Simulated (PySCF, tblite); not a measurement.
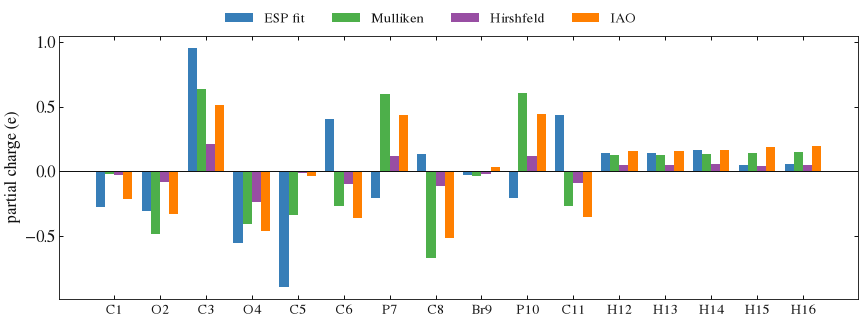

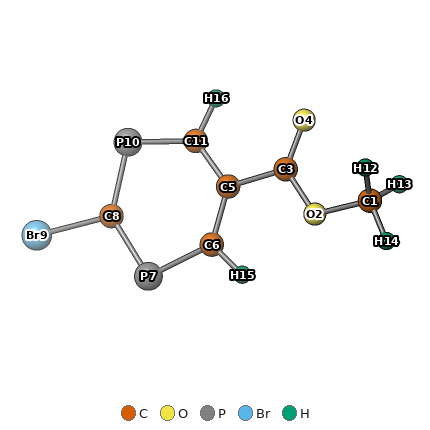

Atomic charges of C₆H₅BrO₂P₂, SMILES COC(=O)c1cpc(Br)pc1 by 4 schemes, PBE0/pcSseg-1, PySCF, at a GFN2-xTB geometry (a minimum by its frequencies).

Q: Which atom is the most negative in each scheme?

A: ESP fit: C5 (−0.90 e); Mulliken: C8 (−0.67 e); Hirshfeld: O4 (−0.24 e); IAO: C8 (−0.52 e).

Q: Which scheme gives the smallest charges overall?

A: Hirshfeld: mean absolute charge Hirshfeld 0.09, IAO 0.29, ESP fit 0.31, Mulliken 0.31 e.

Caveats: the tight-binding geometry is rougher than a DFT one and adds to the error; one conformer of a flexible molecule.

Timing: one of the runs behind this, the PBE0/pcSseg-1 NMR shielding run (16 atoms in its input), took 2.9 min (wall time) on one thread (processor not recorded).
